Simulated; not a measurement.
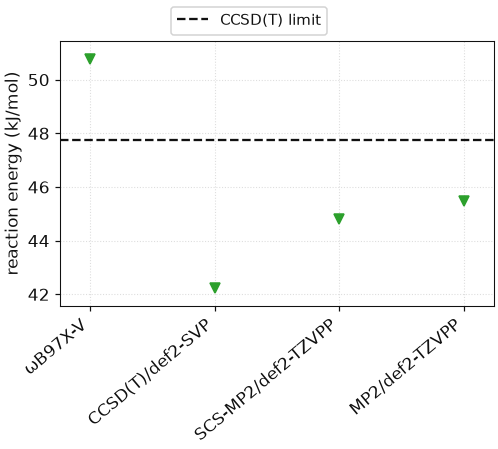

Electronic reaction energy of C₂H₈FNOSi (CN[SiH](F)OC) + GeH₃F ([F][GeH3]) → CH₅FOSi (CO[SiH2]F) + CH₆FGeN (C[NH][GeH2][F]) (SMILES in brackets) at several levels (functionals in def2-TZVPP unless a basis is named), isolated molecules at PBE0-D4 triple-zeta geometries, minima by their frequencies, no zero-point or thermal terms. The line is frozen-core CCSD(T) at the basis limit (MP2 extrapolated from triple and quadruple zeta, plus CCSD(T) less MP2 in a smaller set). The distance of CCSD(T)/def2-SVP, SCS-MP2/def2-TZVPP and MP2/def2-TZVPP to the limit includes basis error.

What do zero-point energy and temperature add?

Zero-point change 1.5 kJ/mol; at 298.15 K and 1 bar the CCSD(T) limit plus thermal terms gives an enthalpy of reaction of 48.4 and a free energy of 46.2 kJ/mol (harmonic PBE0-D4 modes, ideal gas).

Which level comes closest to the line (CCSD(T) limit), and which misses most?

Closest MP2/def2-TZVPP (45.5 kJ/mol), against 47.8 kJ/mol; farthest CCSD(T)/def2-SVP (42.2 kJ/mol).

Caveats: no scalar relativity up to krypton; outer-core shells are correlated without core-valence functions, which makes the correlated values less sure; one conformer of each flexible molecule.
